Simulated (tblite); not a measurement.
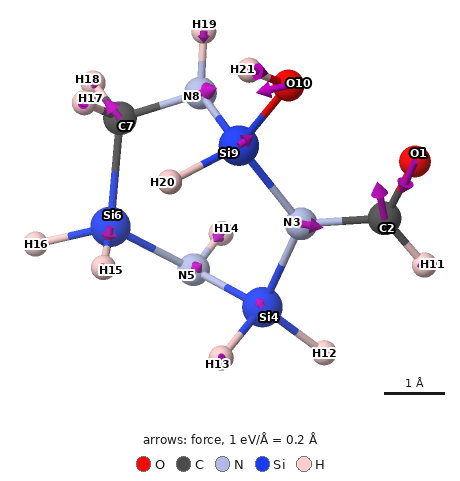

Starting geometry of C$_{2}$H$_{11}$N$_{3}$O$_{2}$Si$_{3}$ with the computed forces as purple arrows. Style: ball-and-stick. Shown at a tilt.

These are results of tblite 0.8.0, GFN2-xTB geometry optimisation, gas phase, not measurements. 

Q: What follows when this structure is relaxed?

A: It isn't relaxed: the largest force vector, on C2, is 3.73 eV/Å. The final displacements follow the starting forces only in part (cosine between the two patterns 0.32). H21 moves most after the best rigid fit: 1.70 Å. By element the largest moves are H 1.70 Å, N 0.49 Å, O 0.36 Å, C 0.28 Å, Si 0.21 Å. Among the contacts that change: Si6–Si9 3.231 → 3.412 Å, N8–Si9 1.794 → 1.707 Å, Si9–O10 1.695 → 1.610 Å, C2–N3 1.410 → 1.338 Å. Among the angles between lasting bonds that change: Si4–N5–Si6 109.3° → 128.8°, C7–N8–Si9 109.7° → 128.8°, N8–Si9–H20 106.9° → 117.1°. Among other motions, torsion angles change about Si9–O10 by about 130°. Over 117 geometry steps the energy falls by 39.2 kcal/mol. Cost: 2.6 s on 1 thread of Arm Neoverse N1, on a shared host.
